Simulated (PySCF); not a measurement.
SrH (doublet)

| atom | x (Å) | y (Å) | z (Å) |
| --- | --- | --- | --- |
| Sr | 0.0000 | 0.0000 | -0.0239 |
| H | 0.0000 | 0.0000 | 2.0821 |

Method: PBE0/x2c-SVPall, spin-free X2C-1e, Gaussian nucleus, at a bond length of 2.106 Å in PySCF.

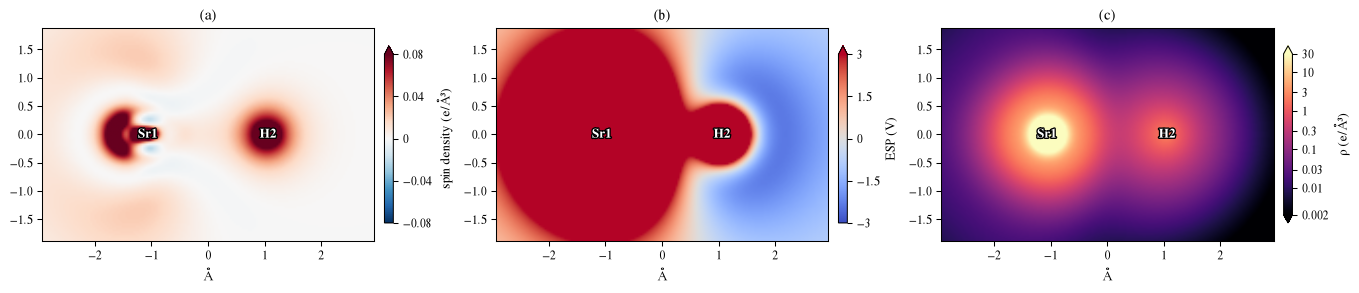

Figure 1. (a) spin density; (b) electrostatic potential; (c) total electron density on a plane that holds the molecular axis.

What do the fields say about this system?

- The plane passes through Sr and H nuclei.
- Sr–H (2.11 Å): ρ at the midpoint is about 0.53 e/Å³.
- The unpaired spin (1 electron) lies mostly on Sr1 (about 0.9) and H2 (about 0.1), in electrons by Hirshfeld's partition.
- In this plane, outside the dense part of the molecule, the potential is most negative (−2.4 V) near H2.

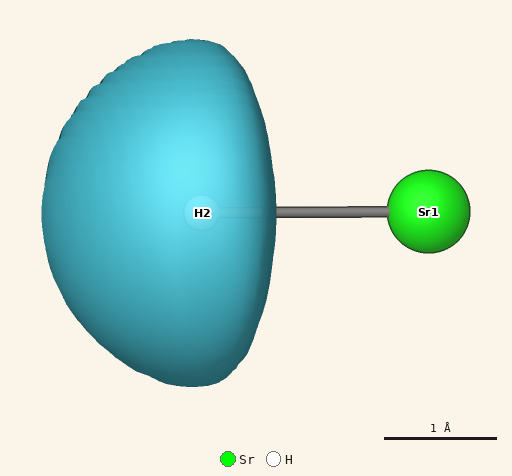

Figure 2. Isosurface of the ELF at 0.9 (cyan), seen from one side. Core shells and regions of very low density are left out.

What do the ELF domains correspond to?

The ELF exceeds this value in one region around a hydrogen nucleus. Profiles from the grid: Sr–H (2.11 Å): the ELF climbs to about 1 towards the hydrogen.

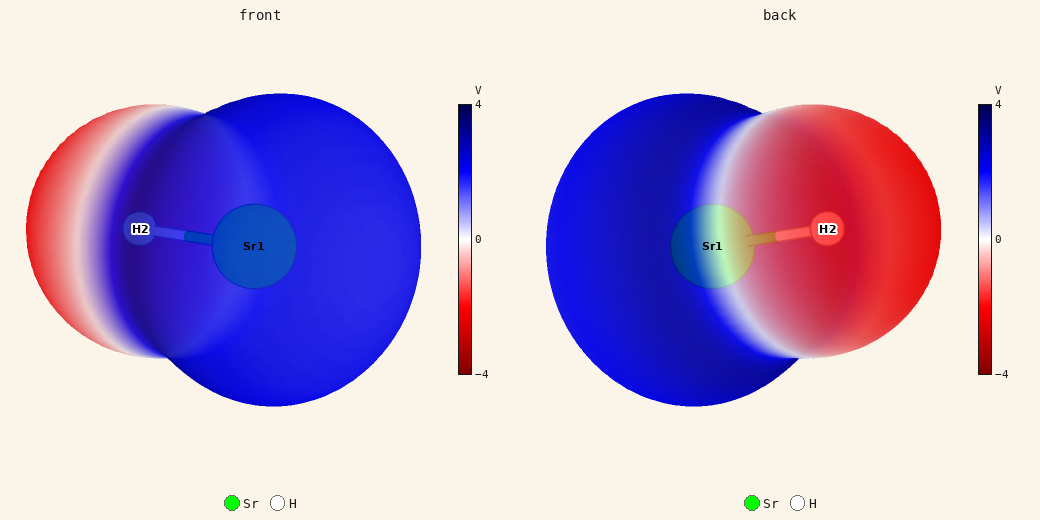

Figure 3. The molecular electrostatic potential painted on the density surface at 0.002 e/bohr³, seen from the front and from behind; the colour scale runs from red (negative) to blue (positive).

Describe the electrostatic potential map.

The most negative region (about −2.1 V, or −48 kcal/mol for a unit charge) lies over H2, the most positive (about +3.0 V, or +69 kcal/mol for a unit charge) over Sr1.
